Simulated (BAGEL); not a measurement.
# doublet C2H3BFN+ at 5 levels

We compute a comparison of 5 runs (UHF/STO-3G, UHF/3-21G, ROHF/6-31G*, ROHF/def2-SVP, UHF/def2-SVP) of doublet C2H3BFN+. 

Program for the calculation: BAGEL 1.2.2.

### 1 The structure to begin with

C2H3BFN+ has 8 atoms, charge +1, and is taken as a doublet. As SMILES of the parent species, `FB1C=NC1`. The shape is that of a PBE0-D4/def2-TZVP optimisation. That shape belongs to the parent species and isn't relaxed for this state.

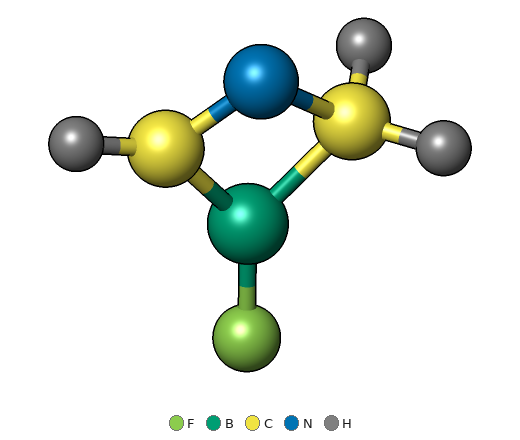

The structure, seen from a chosen angle (fluorine green, boron teal, carbon yellow, nitrogen blue, hydrogen grey).

### 2 A single-point energy at UHF/STO-3G (density fitting with qzvpp-jkfit) (run 1)

Contents of calc.json:

```json
{ "bagel" : [

{
  "title" : "molecule",
  "basis" : "sto-3g",
  "df_basis" : "qzvpp-jkfit",
  "angstrom" : true,
  "geometry" : [
    { "atom" : "F", "xyz" : [       0.213200,      -1.007300,       1.918400 ] },
    { "atom" : "B", "xyz" : [      -0.024100,      -0.304800,       0.836200 ] },
    { "atom" : "C", "xyz" : [       0.319000,       1.128500,       0.345800 ] },
    { "atom" : "N", "xyz" : [       0.303900,       0.728600,      -0.881200 ] },
    { "atom" : "C", "xyz" : [      -0.301700,      -0.640600,      -0.682300 ] },
    { "atom" : "H", "xyz" : [       0.656500,       2.120900,       0.633900 ] },
    { "atom" : "H", "xyz" : [       0.257100,      -1.432700,      -1.186200 ] },
    { "atom" : "H", "xyz" : [      -1.331600,      -0.649700,      -1.040300 ] }
  ]
},

{
  "title" : "uhf",
  "charge" : 1,
  "nopen" : 1
},

{
  "title" : "print",
  "file" : "orbitals.molden",
  "orbitals" : true
}

]}
```

Command:

```
$ BAGEL_NUM_THREADS=1 BAGEL calc.json > calc.out
```

What it wrote:

```text
* using 1 threads per process

  ===============================================================
  ===============================================================

  *** Geometry ***

  { "atom" : "F", "xyz" : [      0.402890,     -1.903521,      3.625251 ] },
  { "atom" : "B", "xyz" : [     -0.045542,     -0.575989,      1.580189 ] },
  { "atom" : "C", "xyz" : [      0.602823,      2.132556,      0.653467 ] },
  { "atom" : "N", "xyz" : [      0.574288,      1.376854,     -1.665227 ] },
  { "atom" : "C", "xyz" : [     -0.570130,     -1.210559,     -1.289360 ] },
  { "atom" : "H", "xyz" : [      1.240605,      4.007920,      1.197897 ] },
  { "atom" : "H", "xyz" : [      0.485849,     -2.707411,     -2.241593 ] },
  { "atom" : "H", "xyz" : [     -2.516359,     -1.227755,     -1.965882 ] },

  Number of auxiliary basis functions:      433

  Since a DF basis is specified, we compute 2- and 3-index integrals:
    o Being stored without compression. Storage requirement is 0.003 GB

  Number of basis functions:       28
  Number of electrons      :       36

    * METHOD: MOLECULE                             0.13

  *** Open-shell HF ***

  === Nuclear Repulsion ===
   145.3024804942

      * DIIS with orbital gradients will be used.

  === UHF iteration (sto-3g) ===
      0       -252.28769121          0.04398026           0.02
      1       -252.40890326          0.02436530           0.02
      2       -252.43760657          0.01440487           0.02
      3       -252.45073568          0.00484647           0.02
      4       -252.45575758          0.00278678           0.02
      5       -252.45954530          0.00098189           0.02
      6       -252.46088057          0.00077242           0.02
      7       -252.46235258          0.00050181           0.02
      8       -252.46338802          0.00050577           0.02
      9       -252.46405861          0.00050257           0.02
     10       -252.46522410          0.00048506           0.02
     11       -252.46943232          0.00040827           0.02
     12       -252.46986647          0.00018197           0.02
     13       -252.46988628          0.00013620           0.02
     14       -252.46961506          0.00016105           0.02
     15       -252.46990413          0.00005792           0.02
     16       -252.46990669          0.00001991           0.02
     17       -252.46990819          0.00000668           0.02
     18       -252.46990867          0.00000218           0.02
     19       -252.46990868          0.00000112           0.02
     20       -252.46990869          0.00000044           0.02
     21       -252.46990869          0.00000028           0.02
     22       -252.46990869          0.00000017           0.02
     23       -252.46990869          0.00000010           0.02
     24       -252.46990869          0.00000004           0.02
     25       -252.46990869          0.00000001           0.02
     26       -252.46990869          0.00000001           0.02
    * SCF iteration converged.

    * S^2 (UHF) is 1.1087

    * Permanent dipole moment:
           (    0.120488,    -0.730995,     0.813121) a.u.

    * METHOD: UHF                                  0.73

    * METHOD: PRINT                                0.00

  ===============================================================
```

It took 0.99 s on 1 thread of Arm Neoverse V1, shared host.

### 3 The energy at UHF/3-21G (density fitting with qzvpp-jkfit) (run 2)

Contents of input.json:

```json
{ "bagel" : [

{
  "title" : "molecule",
  "basis" : "3-21g",
  "df_basis" : "qzvpp-jkfit",
  "angstrom" : "true",
  "geometry" : [
    { "atom" : "F", "xyz" : [       0.213200,      -1.007300,       1.918400 ] },
    { "atom" : "B", "xyz" : [      -0.024100,      -0.304800,       0.836200 ] },
    { "atom" : "C", "xyz" : [       0.319000,       1.128500,       0.345800 ] },
    { "atom" : "N", "xyz" : [       0.303900,       0.728600,      -0.881200 ] },
    { "atom" : "C", "xyz" : [      -0.301700,      -0.640600,      -0.682300 ] },
    { "atom" : "H", "xyz" : [       0.656500,       2.120900,       0.633900 ] },
    { "atom" : "H", "xyz" : [       0.257100,      -1.432700,      -1.186200 ] },
    { "atom" : "H", "xyz" : [      -1.331600,      -0.649700,      -1.040300 ] }
  ]
},

{ "title" : "uhf", "charge" : 1, "nopen" : 1 },

{ "title" : "print", "file" : "orbitals.molden", "orbitals" : "true" }

]}
```

Command:

```
$ BAGEL_NUM_THREADS=1 BAGEL input.json > input.out
```

What it wrote:

```text
* using 1 threads per process

  ===============================================================
  ===============================================================

  *** Geometry ***

  { "atom" : "F", "xyz" : [      0.402890,     -1.903521,      3.625251 ] },
  { "atom" : "B", "xyz" : [     -0.045542,     -0.575989,      1.580189 ] },
  { "atom" : "C", "xyz" : [      0.602823,      2.132556,      0.653467 ] },
  { "atom" : "N", "xyz" : [      0.574288,      1.376854,     -1.665227 ] },
  { "atom" : "C", "xyz" : [     -0.570130,     -1.210559,     -1.289360 ] },
  { "atom" : "H", "xyz" : [      1.240605,      4.007920,      1.197897 ] },
  { "atom" : "H", "xyz" : [      0.485849,     -2.707411,     -2.241593 ] },
  { "atom" : "H", "xyz" : [     -2.516359,     -1.227755,     -1.965882 ] },

  Number of auxiliary basis functions:      433

  Since a DF basis is specified, we compute 2- and 3-index integrals:
    o Being stored without compression. Storage requirement is 0.009 GB

  Number of basis functions:       51
  Number of electrons      :       36

    * METHOD: MOLECULE                             0.14

  *** Open-shell HF ***

  === Nuclear Repulsion ===
   145.3024804942

      * DIIS with orbital gradients will be used.

  === UHF iteration (3-21g) ===
      0       -254.11609085          0.04720219           0.05
      1       -254.23124109          0.03509686           0.05
      2       -254.26993358          0.02529442           0.05
      3       -254.30295698          0.00585145           0.05
      4       -254.31065780          0.00393728           0.05
      5       -254.31930116          0.00188733           0.05
      6       -254.32172851          0.00096729           0.05
      7       -254.32297740          0.00056809           0.05
      8       -254.32383434          0.00048266           0.05
      9       -254.32492216          0.00043385           0.05
     10       -254.32588065          0.00039129           0.05
     11       -254.32771617          0.00031869           0.05
     12       -254.32846882          0.00018015           0.05
     13       -254.32876700          0.00012864           0.05
     14       -254.32884396          0.00005828           0.05
     15       -254.32885899          0.00003156           0.05
     16       -254.32886192          0.00001948           0.05
     17       -254.32886423          0.00001075           0.05
     18       -254.32886462          0.00000471           0.05
     19       -254.32886460          0.00000179           0.05
     20       -254.32886461          0.00000113           0.05
     21       -254.32886462          0.00000110           0.05
     22       -254.32886462          0.00000094           0.05
     23       -254.32886463          0.00000070           0.05
     24       -254.32886463          0.00000051           0.05
     25       -254.32886464          0.00000026           0.05
     26       -254.32886464          0.00000018           0.05
     27       -254.32886464          0.00000009           0.05
     28       -254.32886464          0.00000006           0.05
     29       -254.32886464          0.00000003           0.05
     30       -254.32886464          0.00000001           0.05
     31       -254.32886464          0.00000001           0.05
    * SCF iteration converged.

    * S^2 (UHF) is 1.0478

    * Permanent dipole moment:
           (    0.241499,    -0.901660,     1.030732) a.u.

    * METHOD: UHF                                  1.64

    * METHOD: PRINT                                0.01

  ===============================================================
```

Wall time 1.9 s (1 thread of Arm Neoverse V1, shared host).

Runs 3 to 4 aren't shown in full; the table further down has their settings and results.

### 4 A single-point energy at UHF/def2-SVP (density fitting with qzvpp-jkfit) (run 5)

Contents of calc.json:

```json
{ "bagel": [

{
  "title": "molecule",
  "basis": "svp",
  "df_basis": "qzvpp-jkfit",
  "angstrom": "true",
  "geometry": [
    { "atom": "F", "xyz": [       0.213200,      -1.007300,       1.918400 ] },
    { "atom": "B", "xyz": [      -0.024100,      -0.304800,       0.836200 ] },
    { "atom": "C", "xyz": [       0.319000,       1.128500,       0.345800 ] },
    { "atom": "N", "xyz": [       0.303900,       0.728600,      -0.881200 ] },
    { "atom": "C", "xyz": [      -0.301700,      -0.640600,      -0.682300 ] },
    { "atom": "H", "xyz": [       0.656500,       2.120900,       0.633900 ] },
    { "atom": "H", "xyz": [       0.257100,      -1.432700,      -1.186200 ] },
    { "atom": "H", "xyz": [      -1.331600,      -0.649700,      -1.040300 ] }
  ]
},

{
  "title": "uhf",
  "charge": 1,
  "nopen": 1
},

{
  "title": "print",
  "file": "orbitals.molden",
  "orbitals": "true"
}

]}
```

Command:

```
$ BAGEL_NUM_THREADS=1 BAGEL calc.json > calc.out
```

What it wrote:

```text
* using 1 threads per process

  ===============================================================
  ===============================================================

  *** Geometry ***

  { "atom" : "F", "xyz" : [      0.402890,     -1.903521,      3.625251 ] },
  { "atom" : "B", "xyz" : [     -0.045542,     -0.575989,      1.580189 ] },
  { "atom" : "C", "xyz" : [      0.602823,      2.132556,      0.653467 ] },
  { "atom" : "N", "xyz" : [      0.574288,      1.376854,     -1.665227 ] },
  { "atom" : "C", "xyz" : [     -0.570130,     -1.210559,     -1.289360 ] },
  { "atom" : "H", "xyz" : [      1.240605,      4.007920,      1.197897 ] },
  { "atom" : "H", "xyz" : [      0.485849,     -2.707411,     -2.241593 ] },
  { "atom" : "H", "xyz" : [     -2.516359,     -1.227755,     -1.965882 ] },

  Number of auxiliary basis functions:      433

  Since a DF basis is specified, we compute 2- and 3-index integrals:
    o Being stored without compression. Storage requirement is 0.025 GB

  Number of basis functions:       85
  Number of electrons      :       36

    * METHOD: MOLECULE                             0.19

  *** Open-shell HF ***

  === Nuclear Repulsion ===
   145.3024804942

      * DIIS with orbital gradients will be used.

  === UHF iteration (svp) ===
      0       -255.32453609          0.03110895           0.09
      1       -255.45359304          0.01941733           0.09
      2       -255.49132896          0.01235113           0.09
      3       -255.51366508          0.00290050           0.09
      4       -255.52069119          0.00192383           0.09
      5       -255.52444955          0.00120818           0.09
      6       -255.52710965          0.00046254           0.09
      7       -255.52770661          0.00034413           0.09
      8       -255.52824020          0.00027582           0.09
      9       -255.52889877          0.00025554           0.09
     10       -255.52974155          0.00023464           0.09
     11       -255.53088415          0.00021513           0.09
     12       -255.53133278          0.00016502           0.09
     13       -255.53182073          0.00010566           0.09
     14       -255.53212016          0.00006808           0.09
     15       -255.53210086          0.00003871           0.09
     16       -255.53212592          0.00002229           0.09
     17       -255.53213055          0.00001123           0.09
     18       -255.53213238          0.00000574           0.09
     19       -255.53213247          0.00000382           0.09
     20       -255.53213255          0.00000179           0.09
     21       -255.53213256          0.00000043           0.09
     22       -255.53213256          0.00000023           0.09
     23       -255.53213256          0.00000013           0.09
     24       -255.53213256          0.00000006           0.09
     25       -255.53213256          0.00000004           0.09
     26       -255.53213256          0.00000002           0.09
     27       -255.53213256          0.00000001           0.09
     28       -255.53213256          0.00000001           0.09
    * SCF iteration converged.

    * S^2 (UHF) is 1.0010

    * Permanent dipole moment:
           (    0.228750,    -0.936883,     1.032500) a.u.

    * METHOD: UHF                                  2.68

    * METHOD: PRINT                                0.02

  ===============================================================
```

Wall time 3 s (1 thread of Arm Neoverse V1, shared host); peak memory 0.11 GiB.

### 5 The series

```csv
run,level,energy (Eh),⟨S²⟩,wall time
1,UHF/STO-3G (density fitting with qzvpp-jkfit),-252.469909,1.109,0.99 s
2,UHF/3-21G (density fitting with qzvpp-jkfit),-254.328865,1.048,1.9 s
3,"ROHF/6-31G* (density fitting with qzvpp-jkfit, spherical functions)",-255.722771,0.750,3.3 s
4,ROHF/def2-SVP (density fitting with qzvpp-jkfit),-255.521469,0.750,3.6 s
5,UHF/def2-SVP (density fitting with qzvpp-jkfit),-255.532133,1.001,3 s
```

### 6 Summary of results

```
           quantity          value
run 5: total energy  -255.53213 Eh
        run 5: ⟨S²⟩          1.001
```

What this shows: In run 1 the basis is minimal, so the values are rough. Spin contamination of the reference: run 1 ⟨S²⟩ = 1.11, run 2 ⟨S²⟩ = 1.05, run 5 ⟨S²⟩ = 1.00. All runs together took 13 s, the longest 3.6 s.
